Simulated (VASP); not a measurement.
Run report: Ge53Si, geometry relaxation (part 1 of 6)

Ge53Si (F-43m, 54 atoms in the cell), computed with Kohn-Sham DFT of a periodic cell, PBEsol, VASP PAW PBE potentials, minimal, no spin polarisation (VASP 6.6.1).

The structure was built on a prototype by a generator; it need not be a known phase.

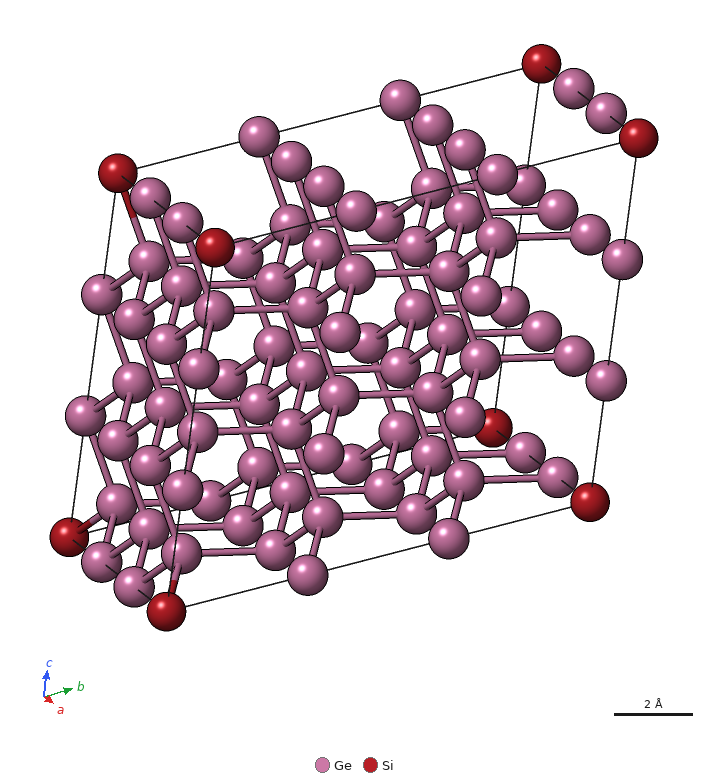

Fig. 1: The starting structure (ball-and-stick view of the cell of the calculation, seen slightly off an axis).

## INCAR
```
SYSTEM = SiGe53
PREC = Accurate ; ENCUT = 350
EDIFF = 1E-7 ; ISMEAR = 0
SIGMA = 0.05 ; LREAL = .False.
LASPH = .True. ; NELM = 100
ALGO = Normal ; ISIF = 3
LWAVE = .False. ; LCHARG = .False.
GGA = PS ; IBRION = 2
NSW = 60 ; EDIFFG = -0.02
```

## KPOINTS
```
Automatic mesh
0
Gamma
  2 2 2
  0 0 0
```

## POSCAR
```
SiGe53
1.0
    0.0000000000      8.5200000000      8.5200000000
    8.5200000000      0.0000000000      8.5200000000
    8.5200000000      8.5200000000      0.0000000000
Ge Si
53 1
Direct
    0.0833333300      0.0833333300      0.0833333300
    0.0000000000      0.0000000000      0.3333333300
    0.0833333300      0.0833333300      0.4166666700
    0.0000000000      0.0000000000      0.6666666700
    0.0833333300      0.0833333300      0.7500000000
    0.0000000000      0.3333333300      0.0000000000
    0.0833333300      0.4166666700      0.0833333300
    0.0000000000      0.3333333300      0.3333333300
    0.0833333300      0.4166666700      0.4166666700
    0.0000000000      0.3333333300      0.6666666700
    0.0833333300      0.4166666700      0.7500000000
    0.0000000000      0.6666666700      0.0000000000
    0.0833333300      0.7500000000      0.0833333300
    0.0000000000      0.6666666700      0.3333333300
    0.0833333300      0.7500000000      0.4166666700
    0.0000000000      0.6666666700      0.6666666700
    0.0833333300      0.7500000000      0.7500000000
    0.3333333300      0.0000000000      0.0000000000
    0.4166666700      0.0833333300      0.0833333300
    0.3333333300      0.0000000000      0.3333333300
    0.4166666700      0.0833333300      0.4166666700
    0.3333333300      0.0000000000      0.6666666700
    0.4166666700      0.0833333300      0.7500000000
    0.3333333300      0.3333333300      0.0000000000
    0.4166666700      0.4166666700      0.0833333300
    0.3333333300      0.3333333300      0.3333333300
    0.4166666700      0.4166666700      0.4166666700
    0.3333333300      0.3333333300      0.6666666700
    0.4166666700      0.4166666700      0.7500000000
    0.3333333300      0.6666666700      0.0000000000
    0.4166666700      0.7500000000      0.0833333300
    0.3333333300      0.6666666700      0.3333333300
    0.4166666700      0.7500000000      0.4166666700
    0.3333333300      0.6666666700      0.6666666700
    0.4166666700      0.7500000000      0.7500000000
    0.6666666700      0.0000000000      0.0000000000
    0.7500000000      0.0833333300      0.0833333300
    0.6666666700      0.0000000000      0.3333333300
    0.7500000000      0.0833333300      0.4166666700
    0.6666666700      0.0000000000      0.6666666700
    0.7500000000      0.0833333300      0.7500000000
    0.6666666700      0.3333333300      0.0000000000
    0.7500000000      0.4166666700      0.0833333300
    0.6666666700      0.3333333300      0.3333333300
    0.7500000000      0.4166666700      0.4166666700
    0.6666666700      0.3333333300      0.6666666700
    0.7500000000      0.4166666700      0.7500000000
    0.6666666700      0.6666666700      0.0000000000
    0.7500000000      0.7500000000      0.0833333300
    0.6666666700      0.6666666700      0.3333333300
    0.7500000000      0.7500000000      0.4166666700
    0.6666666700      0.6666666700      0.6666666700
    0.7500000000      0.7500000000      0.7500000000
    0.0000000000      0.0000000000      0.0000000000
```

Machine: 1 thread of Intel Xeon (Granite Rapids), 64 GiB of memory available, shared host.

Launch command:
```bash
cat potpaw_PBE.64/Ge/POTCAR potpaw_PBE.64/Si/POTCAR > POTCAR
mpirun -np 1 vasp_std > vasp.out
```

## OSZICAR
```
N       E                     dE             d eps       ncg     rms          rms(c)
DAV:   1     0.660509712071E+03    0.66051E+03   -0.63272E+04   816   0.943E+02
DAV:   2    -0.192996733695E+03   -0.85351E+03   -0.81996E+03   968   0.164E+02
DAV:   3    -0.265592521387E+03   -0.72596E+02   -0.71362E+02  1000   0.474E+01
DAV:   4    -0.267383812294E+03   -0.17913E+01   -0.17668E+01   992   0.749E+00
DAV:   5    -0.267433908343E+03   -0.50096E-01   -0.49993E-01  1016   0.106E+00    0.162E+01
DAV:   6    -0.265152667922E+03    0.22812E+01   -0.99913E-01   944   0.176E+00    0.982E+00
DAV:   7    -0.263950984722E+03    0.12017E+01   -0.21793E+00   912   0.271E+00    0.626E-01
DAV:   8    -0.263965203590E+03   -0.14219E-01   -0.72380E-02   904   0.482E-01    0.176E-01
DAV:   9    -0.263966974472E+03   -0.17709E-02   -0.30337E-03   992   0.123E-01    0.103E-01
DAV:  10    -0.263967193651E+03   -0.21918E-03   -0.23446E-04   976   0.321E-02    0.263E-02
DAV:  11    -0.263967231323E+03   -0.37672E-04   -0.46342E-05   936   0.152E-02    0.718E-03
DAV:  12    -0.263967230742E+03    0.58048E-06   -0.45955E-06  1000   0.445E-03    0.242E-03
DAV:  13    -0.263967231902E+03   -0.11593E-05   -0.26044E-07   832   0.108E-03    0.130E-03
DAV:  14    -0.263967231694E+03    0.20726E-06   -0.15403E-07   584   0.944E-04    0.275E-04
DAV:  15    -0.263967231745E+03   -0.51122E-07   -0.84740E-09   528   0.225E-04
   1 F= -.26396723E+03 E0= -.26396183E+03  d E =-.263967E+03
       N       E                     dE             d eps       ncg     rms          rms(c)
DAV:   1    -0.264046789583E+03   -0.79558E-01   -0.14903E+00   880   0.237E+00    0.879E-01
DAV:   2    -0.264026177625E+03    0.20612E-01   -0.80180E-02   920   0.517E-01    0.499E-01
DAV:   3    -0.264012291040E+03    0.13887E-01   -0.20046E-02   928   0.248E-01    0.961E-02
DAV:   4    -0.264011872451E+03    0.41859E-03   -0.12661E-03  1000   0.628E-02    0.729E-02
DAV:   5    -0.264011842481E+03    0.29970E-04   -0.12067E-04   944   0.209E-02    0.269E-02
DAV:   6    -0.264011844090E+03   -0.16096E-05   -0.25484E-05   928   0.994E-03    0.839E-03
DAV:   7    -0.264011845790E+03   -0.16997E-05   -0.16938E-06   984   0.277E-03    0.385E-03
DAV:   8    -0.264011845842E+03   -0.52281E-07   -0.60010E-07   952   0.143E-03
   2 F= -.26401185E+03 E0= -.26400482E+03  d E =-.446141E-01
       N       E                     dE             d eps       ncg     rms          rms(c)
DAV:   1    -0.264013219188E+03   -0.13734E-02   -0.22635E-02   912   0.294E-01    0.108E-01
DAV:   2    -0.264012932531E+03    0.28666E-03   -0.12216E-03   920   0.637E-02    0.613E-02
DAV:   3    -0.264012748810E+03    0.18372E-03   -0.29887E-04   928   0.303E-02    0.120E-02
DAV:   4    -0.264012746004E+03    0.28064E-05   -0.19278E-05   992   0.776E-03    0.902E-03
DAV:   5    -0.264012745471E+03    0.53284E-06   -0.19036E-06   968   0.263E-03    0.332E-03
DAV:   6    -0.264012745263E+03    0.20866E-06   -0.40612E-07   864   0.126E-03    0.105E-03
DAV:   7    -0.264012745105E+03    0.15763E-06   -0.24288E-08   504   0.349E-04    0.501E-04
DAV:   8    -0.264012745088E+03    0.16441E-07   -0.13764E-08   504   0.218E-04
   3 F= -.26401275E+03 E0= -.26400608E+03  d E =-.455133E-01
       N       E                     dE             d eps       ncg     rms          rms(c)
DAV:   1    -0.264021475125E+03   -0.87300E-02   -0.18197E-01   912   0.830E-01    0.213E-01
DAV:   2    -0.264022468088E+03   -0.99296E-03   -0.14601E-02   968   0.203E-01    0.763E-02
DAV:   3    -0.264022302703E+03    0.16539E-03   -0.39643E-04   952   0.409E-02    0.400E-02
DAV:   4    -0.264022262562E+03    0.40141E-04   -0.15002E-04   952   0.213E-02    0.130E-02
DAV:   5    -0.264022259860E+03    0.27014E-05   -0.10672E-05   952   0.697E-03    0.683E-03
DAV:   6    -0.264022259930E+03   -0.69724E-07   -0.30121E-06   976   0.301E-03    0.272E-03
DAV:   7    -0.264022259381E+03    0.54867E-06   -0.37662E-07   832   0.117E-03    0.985E-04
DAV:   8    -0.264022259323E+03    0.58215E-07   -0.36799E-08   528   0.420E-04
   4 F= -.26402226E+03 E0= -.26401586E+03  d E =-.951423E-02
       N       E                     dE             d eps       ncg     rms          rms(c)
DAV:   1    -0.264023959631E+03   -0.17003E-02   -0.91904E-02   904   0.591E-01    0.153E-01
DAV:   2    -0.264024467775E+03   -0.50814E-03   -0.74254E-03   984   0.145E-01    0.547E-02
DAV:   3    -0.264024384167E+03    0.83608E-04   -0.20139E-04   960   0.291E-02    0.285E-02
DAV:   4    -0.264024365895E+03    0.18272E-04   -0.76674E-05   960   0.152E-02    0.946E-03
DAV:   5    -0.264024364928E+03    0.96702E-06   -0.52288E-06   944   0.489E-03    0.490E-03
DAV:   6    -0.264024364951E+03   -0.22847E-07   -0.15549E-06   968   0.217E-03    0.193E-03
DAV:   7    -0.264024364540E+03    0.41064E-06   -0.19788E-07   672   0.865E-04    0.688E-04
DAV:   8    -0.264024364508E+03    0.32136E-07   -0.20936E-08   504   0.320E-04
   5 F= -.26402436E+03 E0= -.26401814E+03  d E =-.116194E-01
       N       E                     dE             d eps       ncg     rms          rms(c)
DAV:   1    -0.264025061191E+03   -0.69665E-03   -0.18651E-02   872   0.282E-01    0.502E-02
DAV:   2    -0.264025202948E+03   -0.14176E-03   -0.18136E-03   984   0.742E-02    0.166E-02
DAV:   3    -0.264025197602E+03    0.53465E-05   -0.44649E-05   952   0.141E-02    0.985E-03
DAV:   4    -0.264025195926E+03    0.16759E-05   -0.11509E-05   992   0.623E-03    0.383E-03
DAV:   5    -0.264025195627E+03    0.29950E-06   -0.87706E-07   960   0.221E-03    0.202E-03
DAV:   6    -0.264025195508E+03    0.11822E-06   -0.24077E-07   752   0.122E-03    0.591E-04
DAV:   7    -0.264025195532E+03   -0.24025E-07   -0.99797E-08   528   0.620E-04
   6 F= -.26402520E+03 E0= -.26401896E+03  d E =-.831024E-03
```

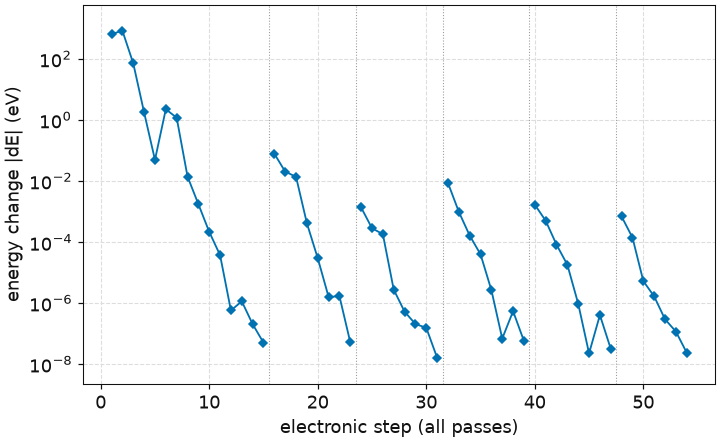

Fig. 2: Convergence of the self-consistent field: energy change |dE| against the electronic step. Each stretch between dotted lines is the SCF of one geometry step of a relaxation. The 6 ionic steps take 7 to 15 electronic steps each. The density is held fixed in the first few steps, and dE rises again when its update begins.

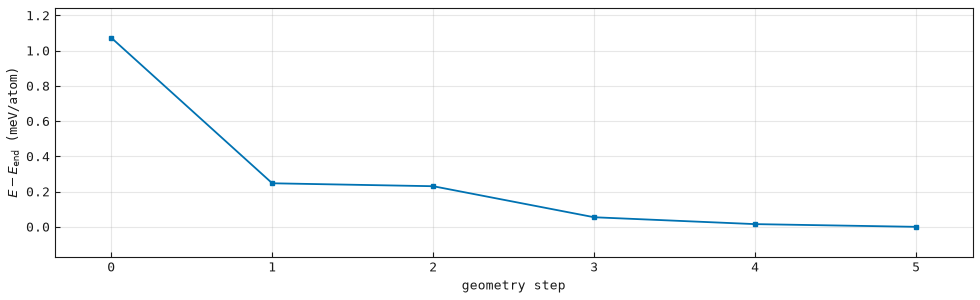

Fig. 3: Progress of the relaxation, step by step (steps are counted from 0).

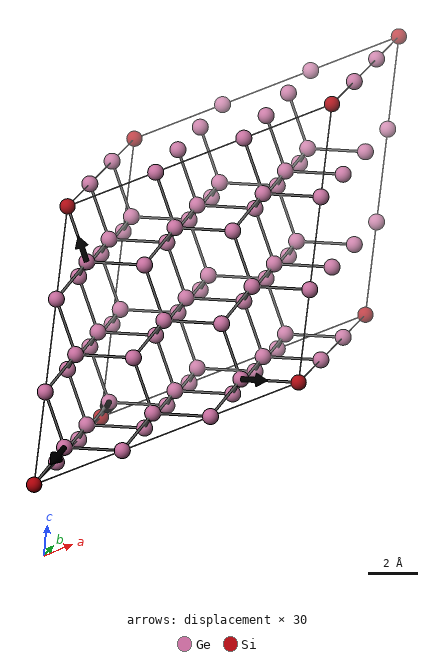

Fig. 4: The starting structure with the displacements (without the part carried along by the change of the cell) as black arrows, magnified 30 times (ball-and-stick view of the cell of the calculation, seen slightly off an axis). Over 5 geometry steps the energy falls by 1.1 meV per atom. The largest force component goes from 0.24 to 0.0098 eV/Å. The largest moves relative to the cell, 0.039 Å, are those of Ge1, Ge5, Ge13 and Ge37. Si stays in place. The drawn cell changes as follows: a = b = c 12.049 → 12.088 Å (+0.3 %); the volume changes by +1.0 %. Distances before and after: Ge13–Si54 2.460 → 2.428 Å, Ge12–Ge13 2.460 → 2.476 Å, Ge10–Ge11 2.460 → 2.468 Å. The space group stays F-43m (No. 216). (Atoms are counted from 1 in the order of the input.)

## Parts of OUTCAR
```
SYSTEM = SiGe53
   PREC = Accurate
   ENCUT = 350
   EDIFF = 1E-7
   ISMEAR = 0
   LREAL = .False.
   LASPH = .True.
   NELM = 100
   ISIF = 3
   GGA = PS
   IBRION = 2
   NSW = 60
   EDIFFG = -0.02

 ion  position               nearest neighbor table
   1  0.083  0.083  0.083-  54 2.46   6 2.46  18 2.46   2 2.46
   2  0.000  0.000  0.333-   1 2.46   3 2.46  15 2.46  39 2.46
   3  0.083  0.083  0.417-   2 2.46   4 2.46   8 2.46  20 2.46
   4  0.000  0.000  0.667-   5 2.46   3 2.46  17 2.46  41 2.46
   5  0.083  0.083  0.750-   4 2.46  10 2.46  22 2.46  54 2.46
   6  0.000  0.333  0.000-   1 2.46   7 2.46  11 2.46  43 2.46
   7  0.083  0.417  0.083-   6 2.46   8 2.46  12 2.46  24 2.46
   8  0.000  0.333  0.333-   3 2.46   7 2.46  45 2.46   9 2.46
   9  0.083  0.417  0.417-  10 2.46  14 2.46  26 2.46   8 2.46
  10  0.000  0.333  0.667-   5 2.46   9 2.46  11 2.46  47 2.46
  11  0.083  0.417  0.750-   6 2.46  10 2.46  16 2.46  28 2.46
  12  0.000  0.667  0.000-  13 2.46   7 2.46  17 2.46  49 2.46
  13  0.083  0.750  0.083-  12 2.46  14 2.46  30 2.46  54 2.46
  14  0.000  0.667  0.333-   9 2.46  13 2.46  15 2.46  51 2.46
  15  0.083  0.750  0.417-   2 2.46  14 2.46  16 2.46  32 2.46
  16  0.000  0.667  0.667-  17 2.46  15 2.46  11 2.46  53 2.46
  17  0.083  0.750  0.750-  16 2.46  12 2.46   4 2.46  34 2.46
  18  0.333  0.000  0.000-   1 2.46  19 2.46  23 2.46  31 2.46
  19  0.417  0.083  0.083-  18 2.46  20 2.46  24 2.46  36 2.46
  20  0.333  0.000  0.333-   3 2.46  19 2.46  33 2.46  21 2.46
  21  0.417  0.083  0.417-  22 2.46  38 2.46  26 2.46  20 2.46
  22  0.333  0.000  0.667-   5 2.46  21 2.46  23 2.46  35 2.46
  23  0.417  0.083  0.750-  18 2.46  22 2.46  28 2.46  40 2.46
  24  0.333  0.333  0.000-   7 2.46  19 2.46  29 2.46  25 2.46
  25  0.417  0.417  0.083-  30 2.46  42 2.46  26 2.46  24 2.46
  26  0.333  0.333  0.333-   9 2.46  21 2.46  25 2.46  27 2.46
  27  0.417  0.417  0.417-  28 2.46  32 2.46  44 2.46  26 2.46
  28  0.333  0.333  0.667-  11 2.46  23 2.46  27 2.46  29 2.46
  29  0.417  0.417  0.750-  34 2.46  46 2.46  24 2.46  28 2.46
  30  0.333  0.667  0.000-  13 2.46  25 2.46  31 2.46  35 2.46
  31  0.417  0.750  0.083-  18 2.46  30 2.46  32 2.46  48 2.46
  32  0.333  0.667  0.333-  15 2.46  31 2.46  27 2.46  33 2.46
  33  0.417  0.750  0.417-  34 2.46  50 2.46  20 2.46  32 2.46
  34  0.333  0.667  0.667-  17 2.46  29 2.46  33 2.46  35 2.46
  35  0.417  0.750  0.750-  22 2.46  30 2.46  34 2.46  52 2.46
  36  0.667  0.000  0.000-  37 2.46  19 2.46  41 2.46  49 2.46
  37  0.750  0.083  0.083-  36 2.46  38 2.46  42 2.46  54 2.46
  38  0.667  0.000  0.333-  21 2.46  37 2.46  39 2.46  51 2.46
  39  0.750  0.083  0.417-   2 2.46  38 2.46  40 2.46  44 2.46
  40  0.667  0.000  0.667-  41 2.46  39 2.46  23 2.46  53 2.46
  41  0.750  0.083  0.750-  40 2.46  36 2.46   4 2.46  46 2.46
  42  0.667  0.333  0.000-  25 2.46  37 2.46  43 2.46  47 2.46
  43  0.750  0.417  0.083-   6 2.46  42 2.46  44 2.46  48 2.46
  44  0.667  0.333  0.333-  39 2.46  43 2.46  27 2.46  45 2.46
  45  0.750  0.417  0.417-  46 2.46  50 2.46   8 2.46  44 2.46
  46  0.667  0.333  0.667-  29 2.46  41 2.46  45 2.46  47 2.46
  47  0.750  0.417  0.750-  10 2.46  42 2.46  46 2.46  52 2.46
  48  0.667  0.667  0.000-  49 2.46  43 2.46  31 2.46  53 2.46
  49  0.750  0.750  0.083-  48 2.46  36 2.46  12 2.46  50 2.46
  50  0.667  0.667  0.333-  33 2.46  45 2.46  49 2.46  51 2.46
  51  0.750  0.750  0.417-  14 2.46  38 2.46  50 2.46  52 2.46
  52  0.667  0.667  0.667-  53 2.46  47 2.46  51 2.46  35 2.46
  53  0.750  0.750  0.750-  52 2.46  40 2.46  48 2.46  16 2.46
  54  0.000  0.000  0.000-   1 2.46   5 2.46  13 2.46  37 2.46

  LATTYP: Found a face centered cubic cell.
 ALAT       =    17.0400000000

  Lattice vectors:

 A1 = (   0.0000000000,   8.5200000000,   8.5200000000)
 A2 = (   8.5200000000,   0.0000000000,   8.5200000000)
 A3 = (   8.5200000000,   8.5200000000,   0.0000000000)

Analysis of symmetry for initial positions (statically):
=====================================================================
 Subroutine PRICEL returns:
 Original cell was already a primitive cell.

 Routine SETGRP: Setting up the symmetry group for a
 face centered cubic supercell.

 Subroutine GETGRP returns: Found 24 space group operations
 (whereof 24 operations were pure point group operations)
 out of a pool of 48 trial point group operations.

The static configuration has the point symmetry T_d .

Analysis of symmetry for dynamics (positions and initial velocities):
=====================================================================
 Subroutine PRICEL returns:
 Original cell was already a primitive cell.

 Routine SETGRP: Setting up the symmetry group for a
 face centered cubic supercell.

 Subroutine GETGRP returns: Found 24 space group operations
 (whereof 24 operations were pure point group operations)
 out of a pool of 48 trial point group operations.

The dynamic configuration has the point symmetry T_d .

 Subroutine INISYM returns: Found 24 space group operations
 (whereof 24 operations are pure point group operations),
 and found     1 'primitive' translations

----------------------------------------------------------------------------------------

                                     Primitive cell

  volume of cell :    1236.9404

  direct lattice vectors                    reciprocal lattice vectors
     0.000000000  8.520000000  8.520000000    -0.058685446  0.058685446  0.058685446
     8.520000000  0.000000000  8.520000000     0.058685446 -0.058685446  0.058685446
     8.520000000  8.520000000  0.000000000     0.058685446  0.058685446 -0.058685446

  length of vectors
    12.049099551 12.049099551 12.049099551     0.101646174  0.101646174  0.101646174

  position of ions in fractional coordinates (direct lattice)
     0.083333330  0.083333330  0.083333330
     0.000000000  0.000000000  0.333333330
     0.083333330  0.083333330  0.416666670
     0.000000000  0.000000000  0.666666670
     0.083333330  0.083333330  0.750000000
     0.000000000  0.333333330  0.000000000
     0.083333330  0.416666670  0.083333330
     0.000000000  0.333333330  0.333333330
     0.083333330  0.416666670  0.416666670
     0.000000000  0.333333330  0.666666670
     0.083333330  0.416666670  0.750000000
     0.000000000  0.666666670  0.000000000
     0.083333330  0.750000000  0.083333330
     0.000000000  0.666666670  0.333333330
     0.083333330  0.750000000  0.416666670
     0.000000000  0.666666670  0.666666670
     0.083333330  0.750000000  0.750000000
     0.333333330  0.000000000  0.000000000
     0.416666670  0.083333330  0.083333330
     0.333333330  0.000000000  0.333333330
     0.416666670  0.083333330  0.416666670
     0.333333330  0.000000000  0.666666670
     0.416666670  0.083333330  0.750000000
     0.333333330  0.333333330  0.000000000
     0.416666670  0.416666670  0.083333330
     0.333333330  0.333333330  0.333333330
     0.416666670  0.416666670  0.416666670
     0.333333330  0.333333330  0.666666670
     0.416666670  0.416666670  0.750000000
     0.333333330  0.666666670  0.000000000
     0.416666670  0.750000000  0.083333330
     0.333333330  0.666666670  0.333333330
     0.416666670  0.750000000  0.416666670
     0.333333330  0.666666670  0.666666670
     0.416666670  0.750000000  0.750000000
     0.666666670  0.000000000  0.000000000
     0.750000000  0.083333330  0.083333330
     0.666666670  0.000000000  0.333333330
     0.750000000  0.083333330  0.416666670
     0.666666670  0.000000000  0.666666670
     0.750000000  0.083333330  0.750000000
     0.666666670  0.333333330  0.000000000
     0.750000000  0.416666670  0.083333330
```

The PBEsol cell relaxation behind this (54 atoms in its input) needed 36 min (wall time) on one MPI rank of Intel Xeon 6975P-C (Granite Rapids). The machine was shared with other jobs.
